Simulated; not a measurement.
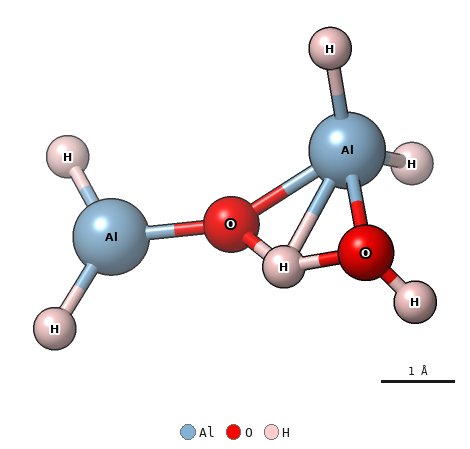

**Figure 1.** The structure as given in the input (ball-and-stick view, seen at a tilt). Sticks mark near contacts. Bond lengths as drawn: Al–H 1.58 to 1.95 Å, Al–O 1.73 to 1.89 Å and H–O 0.97 to 1.26 Å.

Al2H6O2: molecular dynamics (part 1 of 3)

System: Al2H6O2.
Method: RKS B3LYP-D4/def2-SVP.

It belongs to a series of runs on one base structure; here: dynamics from the highest image of the converged band.

**The program's output**
```
Engine: dft, aarch64-unknown-linux-gnu
Functional definition: B3LYP
  parameter a0 = 0.2
  parameter ax = 0.72
  parameter ac = 0.81
  exchange = (1 - a0 - ax)*slater_x + ax*b88_x + a0*exact_x
  correlation = (1 - ac)*vwn_rpa_c + ac*lyp_c
946 factors; integrals over basis functions are off by at most 4.9e-4 eV
mean field evaluation 1: about -17373.9552 eV, gradient 6.8e1 eV
mean field evaluation 2: about -17348.0090 eV, gradient 1.3e2 eV
mean field evaluation 4: about -17382.0340 eV, gradient 1.1e1 eV
mean field evaluation 8: about -17382.2521 eV, gradient 3.0e-2 eV
mean field -17382.25206943 eV, -638.7859814380 hartree, gradient 3.0e-5 eV, S^2 0.000000; 0 other end points of the search recorded, 0 dependent functions left out
the calculation of the forces begins
reference -17382.25236600 eV, -638.7859923367 hartree; 24, 24 occupied and 70, 70 virtual orbitals, 946 factors
md step     0: t =     0.00 fs  T =   300.0 K  F+E_penalty+E_count = -17382.53132541 eV  E_kin = 0.310224 eV  conserved = -17382.22110141 eV  (23 SCF iters)
these checks for a lower state are left out or cut short: starts, cluster_reference, orbital_swaps, neighbouring_geometries, increment
946 factors; integrals over basis functions are off by at most 4.7e-4 eV
mean field evaluation 16: about -17382.2445 eV, gradient 1.9e-3 eV
mean field -17382.24726556 eV, -638.7858048989 hartree, gradient 2.0e-5 eV, S^2 0.000000; 0 other end points of the search recorded, 0 dependent functions left out
the calculation of the forces begins
reference -17382.24756200 eV, -638.7858157929 hartree; 24, 24 occupied and 70, 70 virtual orbitals, 946 factors
md step     1: t =     0.50 fs  T =   295.6 K  F+E_penalty+E_count = -17382.52675342 eV  E_kin = 0.305681 eV  conserved = -17382.22107290 eV  (25 SCF iters, 3 dispersion substeps)
[... from here on the SCF iterations and repeated set-up lines of each step are left out, up to the last step ...]
md step     2: t =     1.00 fs  T =   283.1 K  F+E_penalty+E_count = -17382.51365883 eV  E_kin = 0.292708 eV  conserved = -17382.22095112 eV  (25 SCF iters, 3 dispersion substeps)
md step     3: t =     1.50 fs  T =   264.3 K  F+E_penalty+E_count = -17382.49403382 eV  E_kin = 0.273267 eV  conserved = -17382.22076731 eV  (25 SCF iters, 3 dispersion substeps)
md step     4: t =     2.00 fs  T =   242.0 K  F+E_penalty+E_count = -17382.47082504 eV  E_kin = 0.250255 eV  conserved = -17382.22056994 eV  (25 SCF iters, 3 dispersion substeps)
md step     5: t =     2.50 fs  T =   219.3 K  F+E_penalty+E_count = -17382.44718591 eV  E_kin = 0.226785 eV  conserved = -17382.22040055 eV  (25 SCF iters, 3 dispersion substeps)
md step     6: t =     3.00 fs  T =   198.8 K  F+E_penalty+E_count = -17382.42581925 eV  E_kin = 0.205538 eV  conserved = -17382.22028173 eV  (25 SCF iters, 3 dispersion substeps)
md step     7: t =     3.50 fs  T =   182.2 K  F+E_penalty+E_count = -17382.40863677 eV  E_kin = 0.188424 eV  conserved = -17382.22021234 eV  (25 SCF iters, 3 dispersion substeps)
md step     8: t =     4.00 fs  T =   170.8 K  F+E_penalty+E_count = -17382.39675748 eV  E_kin = 0.176574 eV  conserved = -17382.22018304 eV  (25 SCF iters, 3 dispersion substeps)
md step     9: t =     4.50 fs  T =   164.8 K  F+E_penalty+E_count = -17382.39065021 eV  E_kin = 0.170463 eV  conserved = -17382.22018734 eV  (25 SCF iters, 3 dispersion substeps)
md step    10: t =     5.00 fs  T =   164.4 K  F+E_penalty+E_count = -17382.39023931 eV  E_kin = 0.170014 eV  conserved = -17382.22022517 eV  (25 SCF iters, 3 dispersion substeps)
md step    11: t =     5.50 fs  T =   168.9 K  F+E_penalty+E_count = -17382.39491303 eV  E_kin = 0.174614 eV  conserved = -17382.22029856 eV  (25 SCF iters, 3 dispersion substeps)
md step    12: t =     6.00 fs  T =   177.1 K  F+E_penalty+E_count = -17382.40349370 eV  E_kin = 0.183088 eV  conserved = -17382.22040608 eV  (25 SCF iters, 3 dispersion substeps)
md step    13: t =     6.50 fs  T =   187.3 K  F+E_penalty+E_count = -17382.41425930 eV  E_kin = 0.193721 eV  conserved = -17382.22053849 eV  (25 SCF iters, 3 dispersion substeps)
md step    14: t =     7.00 fs  T =   197.7 K  F+E_penalty+E_count = -17382.42507946 eV  E_kin = 0.204400 eV  conserved = -17382.22067988 eV  (25 SCF iters, 3 dispersion substeps)
md step    15: t =     7.50 fs  T =   205.9 K  F+E_penalty+E_count = -17382.43367467 eV  E_kin = 0.212867 eV  conserved = -17382.22080718 eV  (25 SCF iters, 3 dispersion substeps)
md step    16: t =     8.00 fs  T =   209.9 K  F+E_penalty+E_count = -17382.43798660 eV  E_kin = 0.217091 eV  conserved = -17382.22089512 eV  (25 SCF iters, 3 dispersion substeps)
md step    17: t =     8.50 fs  T =   208.6 K  F+E_penalty+E_count = -17382.43659778 eV  E_kin = 0.215678 eV  conserved = -17382.22091991 eV  (25 SCF iters, 3 dispersion substeps)
md step    18: t =     9.00 fs  T =   201.4 K  F+E_penalty+E_count = -17382.42910798 eV  E_kin = 0.208238 eV  conserved = -17382.22087001 eV  (25 SCF iters, 3 dispersion substeps)
md step    19: t =     9.50 fs  T =   189.1 K  F+E_penalty+E_count = -17382.41631570 eV  E_kin = 0.195561 eV  conserved = -17382.22075435 eV  (25 SCF iters, 3 dispersion substeps)
md step    20: t =    10.00 fs  T =   173.6 K  F+E_penalty+E_count = -17382.40007502 eV  E_kin = 0.179472 eV  conserved = -17382.22060297 eV  (25 SCF iters, 3 dispersion substeps)
md step    21: t =    10.50 fs  T =   157.0 K  F+E_penalty+E_count = -17382.38281574 eV  E_kin = 0.162358 eV  conserved = -17382.22045783 eV  (25 SCF iters, 3 dispersion substeps)
md step    22: t =    11.00 fs  T =   141.7 K  F+E_penalty+E_count = -17382.36689755 eV  E_kin = 0.146546 eV  conserved = -17382.22035121 eV  (25 SCF iters, 3 dispersion substeps)
md step    23: t =    11.50 fs  T =   129.4 K  F+E_penalty+E_count = -17382.35411089 eV  E_kin = 0.133821 eV  conserved = -17382.22028983 eV  (25 SCF iters, 3 dispersion substeps)
md step    24: t =    12.00 fs  T =   121.2 K  F+E_penalty+E_count = -17382.34555827 eV  E_kin = 0.125301 eV  conserved = -17382.22025704 eV  (25 SCF iters, 3 dispersion substeps)
md step    25: t =    12.50 fs  T =   117.7 K  F+E_penalty+E_count = -17382.34189290 eV  E_kin = 0.121663 eV  conserved = -17382.22022975 eV  (25 SCF iters, 3 dispersion substeps)
md step    26: t =    13.00 fs  T =   119.4 K  F+E_penalty+E_count = -17382.34365984 eV  E_kin = 0.123463 eV  conserved = -17382.22019674 eV  (25 SCF iters, 3 dispersion substeps)
md step    27: t =    13.50 fs  T =   127.0 K  F+E_penalty+E_count = -17382.35145486 eV  E_kin = 0.131287 eV  conserved = -17382.22016797 eV  (24 SCF iters, 3 dispersion substeps)
md step    28: t =    14.00 fs  T =   140.8 K  F+E_penalty+E_count = -17382.36577200 eV  E_kin = 0.145604 eV  conserved = -17382.22016820 eV  (24 SCF iters, 3 dispersion substeps)
md step    29: t =    14.50 fs  T =   160.9 K  F+E_penalty+E_count = -17382.38662249 eV  E_kin = 0.166399 eV  conserved = -17382.22022385 eV  (25 SCF iters, 3 dispersion substeps)
md step    30: t =    15.00 fs  T =   186.4 K  F+E_penalty+E_count = -17382.41312629 eV  E_kin = 0.192776 eV  conserved = -17382.22034981 eV  (25 SCF iters, 3 dispersion substeps)
md step    31: t =    15.50 fs  T =   215.4 K  F+E_penalty+E_count = -17382.44329014 eV  E_kin = 0.222750 eV  conserved = -17382.22053974 eV  (25 SCF iters, 3 dispersion substeps)
md step    32: t =    16.00 fs  T =   245.0 K  F+E_penalty+E_count = -17382.47412271 eV  E_kin = 0.253360 eV  conserved = -17382.22076303 eV  (25 SCF iters, 3 dispersion substeps)
md step    33: t =    16.50 fs  T =   271.9 K  F+E_penalty+E_count = -17382.50212665 eV  E_kin = 0.281156 eV  conserved = -17382.22097047 eV  (25 SCF iters, 3 dispersion substeps)
md step    34: t =    17.00 fs  T =   293.0 K  F+E_penalty+E_count = -17382.52407314 eV  E_kin = 0.302964 eV  conserved = -17382.22110887 eV  (25 SCF iters, 3 dispersion substeps)
md step    35: t =    17.50 fs  T =   306.3 K  F+E_penalty+E_count = -17382.53783713 eV  E_kin = 0.316699 eV  conserved = -17382.22113823 eV  (25 SCF iters, 3 dispersion substeps)
md step    36: t =    18.00 fs  T =   311.4 K  F+E_penalty+E_count = -17382.54301171 eV  E_kin = 0.321964 eV  conserved = -17382.22104799 eV  (25 SCF iters, 3 dispersion substeps)
md step    37: t =    18.50 fs  T =   309.6 K  F+E_penalty+E_count = -17382.54105641 eV  E_kin = 0.320193 eV  conserved = -17382.22086364 eV  (25 SCF iters, 3 dispersion substeps)
md step    38: t =    19.00 fs  T =   303.9 K  F+E_penalty+E_count = -17382.53489451 eV  E_kin = 0.314257 eV  conserved = -17382.22063702 eV  (24 SCF iters, 3 dispersion substeps)
md step    39: t =    19.50 fs  T =   297.5 K  F+E_penalty+E_count = -17382.52810588 eV  E_kin = 0.307681 eV  conserved = -17382.22042537 eV  (25 SCF iters, 3 dispersion substeps)
md step    40: t =    20.00 fs  T =   293.7 K  F+E_penalty+E_count = -17382.52403011 eV  E_kin = 0.303758 eV  conserved = -17382.22027185 eV  (25 SCF iters, 3 dispersion substeps)
md step    41: t =    20.50 fs  T =   294.8 K  F+E_penalty+E_count = -17382.52508635 eV  E_kin = 0.304888 eV  conserved = -17382.22019840 eV  (25 SCF iters, 3 dispersion substeps)
md step    42: t =    21.00 fs  T =   301.9 K  F+E_penalty+E_count = -17382.53243773 eV  E_kin = 0.312230 eV  conserved = -17382.22020739 eV  (24 SCF iters, 3 dispersion substeps)
md step    43: t =    21.50 fs  T =   314.9 K  F+E_penalty+E_count = -17382.54595352 eV  E_kin = 0.325663 eV  conserved = -17382.22029042 eV  (24 SCF iters, 3 dispersion substeps)
md step    44: t =    22.00 fs  T =   332.6 K  F+E_penalty+E_count = -17382.56435352 eV  E_kin = 0.343923 eV  conserved = -17382.22043076 eV  (24 SCF iters, 3 dispersion substeps)
md step    45: t =    22.50 fs  T =   352.9 K  F+E_penalty+E_count = -17382.58549821 eV  E_kin = 0.364899 eV  conserved = -17382.22059885 eV  (23 SCF iters, 3 dispersion substeps)
md step    46: t =    23.00 fs  T =   373.4 K  F+E_penalty+E_count = -17382.60686794 eV  E_kin = 0.386119 eV  conserved = -17382.22074907 eV  (24 SCF iters, 3 dispersion substeps)
md step    47: t =    23.50 fs  T =   392.0 K  F+E_penalty+E_count = -17382.62624025 eV  E_kin = 0.405405 eV  conserved = -17382.22083572 eV  (24 SCF iters, 3 dispersion substeps)
md step    48: t =    24.00 fs  T =   407.6 K  F+E_penalty+E_count = -17382.64236824 eV  E_kin = 0.421534 eV  conserved = -17382.22083395 eV  (24 SCF iters, 3 dispersion substeps)
md step    49: t =    24.50 fs  T =   420.2 K  F+E_penalty+E_count = -17382.65530190 eV  E_kin = 0.434535 eV  conserved = -17382.22076728 eV  (24 SCF iters, 3 dispersion substeps)
md step    50: t =    25.00 fs  T =   430.6 K  F+E_penalty+E_count = -17382.66599757 eV  E_kin = 0.445292 eV  conserved = -17382.22070530 eV  (23 SCF iters, 3 dispersion substeps)
md step    51: t =    25.50 fs  T =   439.6 K  F+E_penalty+E_count = -17382.67529275 eV  E_kin = 0.454577 eV  conserved = -17382.22071609 eV  (24 SCF iters, 3 dispersion substeps)
md step    52: t =    26.00 fs  T =   446.9 K  F+E_penalty+E_count = -17382.68292802 eV  E_kin = 0.462119 eV  conserved = -17382.22080928 eV  (24 SCF iters, 3 dispersion substeps)
md step    53: t =    26.50 fs  T =   451.1 K  F+E_penalty+E_count = -17382.68743817 eV  E_kin = 0.466516 eV  conserved = -17382.22092172 eV  (24 SCF iters, 3 dispersion substeps)
md step    54: t =    27.00 fs  T =   450.8 K  F+E_penalty+E_count = -17382.68709673 eV  E_kin = 0.466129 eV  conserved = -17382.22096767 eV  (24 SCF iters, 3 dispersion substeps)
md step    55: t =    27.50 fs  T =   445.1 K  F+E_penalty+E_count = -17382.68119094 eV  E_kin = 0.460287 eV  conserved = -17382.22090370 eV  (24 SCF iters, 3 dispersion substeps)
md step    56: t =    28.00 fs  T =   435.1 K  F+E_penalty+E_count = -17382.67067629 eV  E_kin = 0.449923 eV  conserved = -17382.22075294 eV  (24 SCF iters, 3 dispersion substeps)
md step    57: t =    28.50 fs  T =   422.9 K  F+E_penalty+E_count = -17382.65785829 eV  E_kin = 0.437284 eV  conserved = -17382.22057430 eV  (24 SCF iters, 3 dispersion substeps)
md step    58: t =    29.00 fs  T =   411.1 K  F+E_penalty+E_count = -17382.64551158 eV  E_kin = 0.425091 eV  conserved = -17382.22042069 eV  (24 SCF iters, 3 dispersion substeps)
md step    59: t =    29.50 fs  T =   402.0 K  F+E_penalty+E_count = -17382.63605753 eV  E_kin = 0.415739 eV  conserved = -17382.22031838 eV  (25 SCF iters, 3 dispersion substeps)
md step    60: t =    30.00 fs  T =   397.3 K  F+E_penalty+E_count = -17382.63111813 eV  E_kin = 0.410843 eV  conserved = -17382.22027473 eV  (24 SCF iters, 3 dispersion substeps)
md step    61: t =    30.50 fs  T =   397.5 K  F+E_penalty+E_count = -17382.63136957 eV  E_kin = 0.411077 eV  conserved = -17382.22029245 eV  (24 SCF iters, 3 dispersion substeps)
md step    62: t =    31.00 fs  T =   402.4 K  F+E_penalty+E_count = -17382.63650208 eV  E_kin = 0.416129 eV  conserved = -17382.22037260 eV  (25 SCF iters, 3 dispersion substeps)
md step    63: t =    31.50 fs  T =   410.7 K  F+E_penalty+E_count = -17382.64523530 eV  E_kin = 0.424730 eV  conserved = -17382.22050482 eV  (25 SCF iters, 3 dispersion substeps)
md step    64: t =    32.00 fs  T =   420.5 K  F+E_penalty+E_count = -17382.65551815 eV  E_kin = 0.434861 eV  conserved = -17382.22065689 eV  (25 SCF iters, 3 dispersion substeps)
md step    65: t =    32.50 fs  T =   429.6 K  F+E_penalty+E_count = -17382.66505509 eV  E_kin = 0.444278 eV  conserved = -17382.22077682 eV  (25 SCF iters, 3 dispersion substeps)
md step    66: t =    33.00 fs  T =   436.4 K  F+E_penalty+E_count = -17382.67209725 eV  E_kin = 0.451278 eV  conserved = -17382.22081901 eV  (25 SCF iters, 3 dispersion substeps)
md step    67: t =    33.50 fs  T =   440.3 K  F+E_penalty+E_count = -17382.67610065 eV  E_kin = 0.455320 eV  conserved = -17382.22078079 eV  (25 SCF iters, 3 dispersion substeps)
md step    68: t =    34.00 fs  T =   441.9 K  F+E_penalty+E_count = -17382.67770723 eV  E_kin = 0.456985 eV  conserved = -17382.22072196 eV  (24 SCF iters, 3 dispersion substeps)
md step    69: t =    34.50 fs  T =   442.1 K  F+E_penalty+E_count = -17382.67784110 eV  E_kin = 0.457119 eV  conserved = -17382.22072218 eV  (24 SCF iters, 3 dispersion substeps)
md step    70: t =    35.00 fs  T =   440.7 K  F+E_penalty+E_count = -17382.67653355 eV  E_kin = 0.455723 eV  conserved = -17382.22081007 eV  (25 SCF iters, 3 dispersion substeps)
md step    71: t =    35.50 fs  T =   436.7 K  F+E_penalty+E_count = -17382.67252221 eV  E_kin = 0.451594 eV  conserved = -17382.22092855 eV  (25 SCF iters, 3 dispersion substeps)
md step    72: t =    36.00 fs  T =   428.5 K  F+E_penalty+E_count = -17382.66407916 eV  E_kin = 0.443093 eV  conserved = -17382.22098626 eV  (24 SCF iters, 3 dispersion substeps)
md step    73: t =    36.50 fs  T =   415.3 K  F+E_penalty+E_count = -17382.65035132 eV  E_kin = 0.429417 eV  conserved = -17382.22093465 eV  (24 SCF iters, 3 dispersion substeps)
md step    74: t =    37.00 fs  T =   397.8 K  F+E_penalty+E_count = -17382.63211687 eV  E_kin = 0.411326 eV  conserved = -17382.22079082 eV  (24 SCF iters, 3 dispersion substeps)
md step    75: t =    37.50 fs  T =   378.1 K  F+E_penalty+E_count = -17382.61157981 eV  E_kin = 0.390975 eV  conserved = -17382.22060463 eV  (24 SCF iters, 3 dispersion substeps)
md step    76: t =    38.00 fs  T =   359.0 K  F+E_penalty+E_count = -17382.59163269 eV  E_kin = 0.371209 eV  conserved = -17382.22042419 eV  (25 SCF iters, 3 dispersion substeps)
md step    77: t =    38.50 fs  T =   343.1 K  F+E_penalty+E_count = -17382.57510953 eV  E_kin = 0.354825 eV  conserved = -17382.22028439 eV  (25 SCF iters, 3 dispersion substeps)
md step    78: t =    39.00 fs  T =   332.7 K  F+E_penalty+E_count = -17382.56420642 eV  E_kin = 0.343992 eV  conserved = -17382.22021417 eV  (25 SCF iters, 3 dispersion substeps)
md step    79: t =    39.50 fs  T =   328.6 K  F+E_penalty+E_count = -17382.56001282 eV  E_kin = 0.339778 eV  conserved = -17382.22023500 eV  (25 SCF iters, 3 dispersion substeps)
md step    80: t =    40.00 fs  T =   330.6 K  F+E_penalty+E_count = -17382.56217957 eV  E_kin = 0.341828 eV  conserved = -17382.22035134 eV  (25 SCF iters, 3 dispersion substeps)
md step    81: t =    40.50 fs  T =   336.9 K  F+E_penalty+E_count = -17382.56888260 eV  E_kin = 0.348348 eV  conserved = -17382.22053474 eV  (25 SCF iters, 3 dispersion substeps)
md step    82: t =    41.00 fs  T =   344.8 K  F+E_penalty+E_count = -17382.57727304 eV  E_kin = 0.356547 eV  conserved = -17382.22072619 eV  (24 SCF iters, 3 dispersion substeps)
md step    83: t =    41.50 fs  T =   351.6 K  F+E_penalty+E_count = -17382.58440928 eV  E_kin = 0.363558 eV  conserved = -17382.22085143 eV  (25 SCF iters, 3 dispersion substeps)
md step    84: t =    42.00 fs  T =   355.4 K  F+E_penalty+E_count = -17382.58839516 eV  E_kin = 0.367537 eV  conserved = -17382.22085781 eV  (24 SCF iters, 3 dispersion substeps)
md step    85: t =    42.50 fs  T =   356.3 K  F+E_penalty+E_count = -17382.58915364 eV  E_kin = 0.368399 eV  conserved = -17382.22075440 eV  (24 SCF iters, 3 dispersion substeps)
md step    86: t =    43.00 fs  T =   355.5 K  F+E_penalty+E_count = -17382.58825990 eV  E_kin = 0.367642 eV  conserved = -17382.22061787 eV  (24 SCF iters, 3 dispersion substeps)
md step    87: t =    43.50 fs  T =   355.1 K  F+E_penalty+E_count = -17382.58777627 eV  E_kin = 0.367233 eV  conserved = -17382.22054304 eV  (24 SCF iters, 3 dispersion substeps)
md step    88: t =    44.00 fs  T =   356.1 K  F+E_penalty+E_count = -17382.58883858 eV  E_kin = 0.368269 eV  conserved = -17382.22057003 eV  (24 SCF iters, 3 dispersion substeps)
md step    89: t =    44.50 fs  T =   358.2 K  F+E_penalty+E_count = -17382.59104591 eV  E_kin = 0.370386 eV  conserved = -17382.22066027 eV  (23 SCF iters, 3 dispersion substeps)
md step    90: t =    45.00 fs  T =   360.0 K  F+E_penalty+E_count = -17382.59300299 eV  E_kin = 0.372260 eV  conserved = -17382.22074322 eV  (24 SCF iters, 3 dispersion substeps)
md step    91: t =    45.50 fs  T =   360.3 K  F+E_penalty+E_count = -17382.59336589 eV  E_kin = 0.372591 eV  conserved = -17382.22077460 eV  (24 SCF iters, 3 dispersion substeps)
md step    92: t =    46.00 fs  T =   358.6 K  F+E_penalty+E_count = -17382.59155056 eV  E_kin = 0.370802 eV  conserved = -17382.22074890 eV  (24 SCF iters, 3 dispersion substeps)
md step    93: t =    46.50 fs  T =   355.1 K  F+E_penalty+E_count = -17382.58787385 eV  E_kin = 0.367195 eV  conserved = -17382.22067855 eV  (24 SCF iters, 3 dispersion substeps)
md step    94: t =    47.00 fs  T =   350.9 K  F+E_penalty+E_count = -17382.58338780 eV  E_kin = 0.362808 eV  conserved = -17382.22057970 eV  (24 SCF iters, 3 dispersion substeps)
md step    95: t =    47.50 fs  T =   347.3 K  F+E_penalty+E_count = -17382.57961273 eV  E_kin = 0.359137 eV  conserved = -17382.22047606 eV  (24 SCF iters, 3 dispersion substeps)
md step    96: t =    48.00 fs  T =   346.0 K  F+E_penalty+E_count = -17382.57814495 eV  E_kin = 0.357743 eV  conserved = -17382.22040159 eV  (24 SCF iters, 3 dispersion substeps)
md step    97: t =    48.50 fs  T =   347.9 K  F+E_penalty+E_count = -17382.58011673 eV  E_kin = 0.359725 eV  conserved = -17382.22039150 eV  (24 SCF iters, 3 dispersion substeps)
md step    98: t =    49.00 fs  T =   353.2 K  F+E_penalty+E_count = -17382.58565808 eV  E_kin = 0.365194 eV  conserved = -17382.22046383 eV  (24 SCF iters, 3 dispersion substeps)
md step    99: t =    49.50 fs  T =   360.7 K  F+E_penalty+E_count = -17382.59363604 eV  E_kin = 0.373032 eV  conserved = -17382.22060442 eV  (24 SCF iters, 3 dispersion substeps)
md step   100: t =    50.00 fs  T =   368.6 K  F+E_penalty+E_count = -17382.60189501 eV  E_kin = 0.381130 eV  conserved = -17382.22076539 eV  (24 SCF iters, 3 dispersion substeps)
md step   101: t =    50.50 fs  T =   374.4 K  F+E_penalty+E_count = -17382.60800660 eV  E_kin = 0.387123 eV  conserved = -17382.22088346 eV  (24 SCF iters, 3 dispersion substeps)
md step   102: t =    51.00 fs  T =   376.5 K  F+E_penalty+E_count = -17382.61023478 eV  E_kin = 0.389320 eV  conserved = -17382.22091436 eV  (25 SCF iters, 3 dispersion substeps)
md step   103: t =    51.50 fs  T =   374.6 K  F+E_penalty+E_count = -17382.60819183 eV  E_kin = 0.387329 eV  conserved = -17382.22086273 eV  (25 SCF iters, 3 dispersion substeps)
md step   104: t =    52.00 fs  T =   369.4 K  F+E_penalty+E_count = -17382.60275374 eV  E_kin = 0.381975 eV  conserved = -17382.22077867 eV  (25 SCF iters, 3 dispersion substeps)
md step   105: t =    52.50 fs  T =   362.3 K  F+E_penalty+E_count = -17382.59531460 eV  E_kin = 0.374602 eV  conserved = -17382.22071296 eV  (25 SCF iters, 3 dispersion substeps)
md step   106: t =    53.00 fs  T =   354.3 K  F+E_penalty+E_count = -17382.58701720 eV  E_kin = 0.366340 eV  conserved = -17382.22067761 eV  (25 SCF iters, 3 dispersion substeps)
md step   107: t =    53.50 fs  T =   346.1 K  F+E_penalty+E_count = -17382.57853021 eV  E_kin = 0.357877 eV  conserved = -17382.22065323 eV  (25 SCF iters, 3 dispersion substeps)
```

Time and hardware: the B3LYP-D4/def2-SVP dynamics run behind this (10 atoms in its input) took 6.4 min on 2 threads of Arm Neoverse V1, with a peak memory of 0.19 GiB. Command: `dft run input.yaml --threads 2 --pin off --max-ram 3072MiB --backend cpu --events-out ev --progress --plain --runs-dir out`. The host was shared, so the time is rough. The program was a development build.
